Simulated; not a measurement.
# Relaxation around N on the Si site in Si

N on the Si site in Si, a crystal with space group Fd3̄m: neutral, in a supercell of 64 atoms whose total spin moment was set to 1 μB. The atoms were relaxed with LDA.

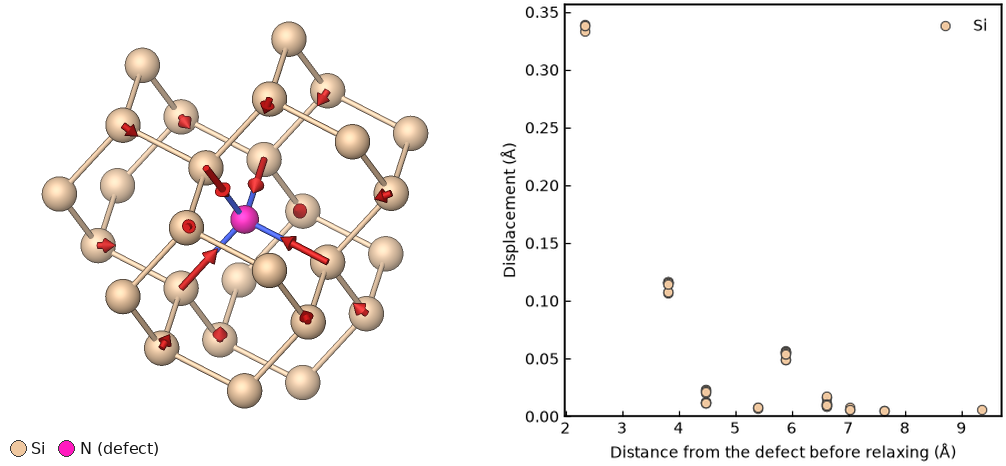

Left: the surroundings of the defect before relaxing, with arrows 4 times as long as the displacements. Right: how far each other atom moves.

The nearest neighbours of the N atom are four Si. Their distance from it shrinks from 2.34 to 2.00 Å on average. The largest displacement of another atom is 0.34 Å; beyond 5.4 Å, half the shortest distance between a defect and its periodic image, no atom moves by more than 0.06 Å.

The run (relaxation of atoms, LDA, spin-polarised, Si63N, 64 atoms, k-mesh 1×1×1, cutoff 420 eV) took 2.7 min on 4 threads of Arm Neoverse V2, shared host.
